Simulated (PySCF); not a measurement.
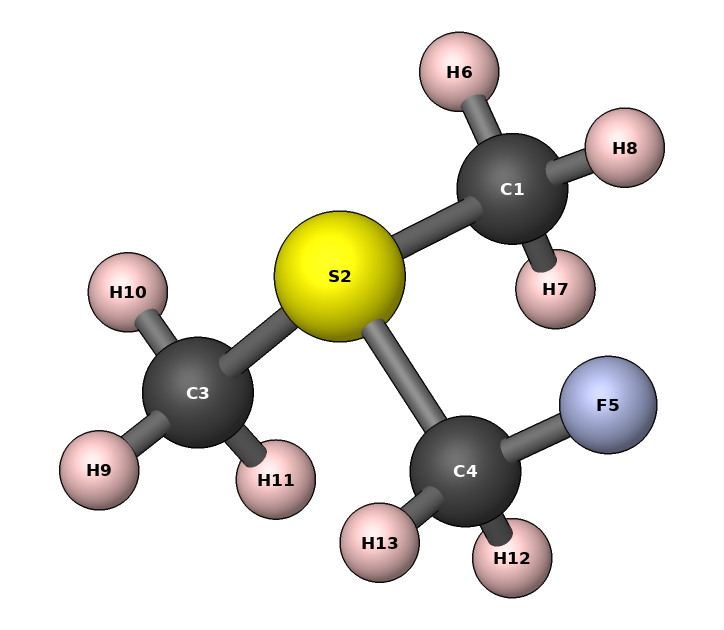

State: charge +1, singlet. Geometry: an end point of a reaction path computed with GFN2-xTB. Level of theory: GIAO PBE0/pcSseg-1 NMR shielding, non-relativistic, gas phase (PySCF 2.14.0). Principal shieldings σ11 ≤ σ22 ≤ σ33, span Ω = σ33 − σ11, skew κ = 3(σiso − σ22)/Ω.

Give the shielding tensors of the S atoms.

```tsv
atom	σ11	σ22	σ33	σiso	Ω	κ
S2	339.1	450.2	539.2	442.8	200.0	−0.11
```

Shieldings and span in ppm.

The PBE0/pcSseg-1 NMR shielding run behind this (13 atoms in its input) took 7.8 s on one thread of Arm Neoverse V2, with a peak memory of 0.66 GiB. The host was shared with other jobs.
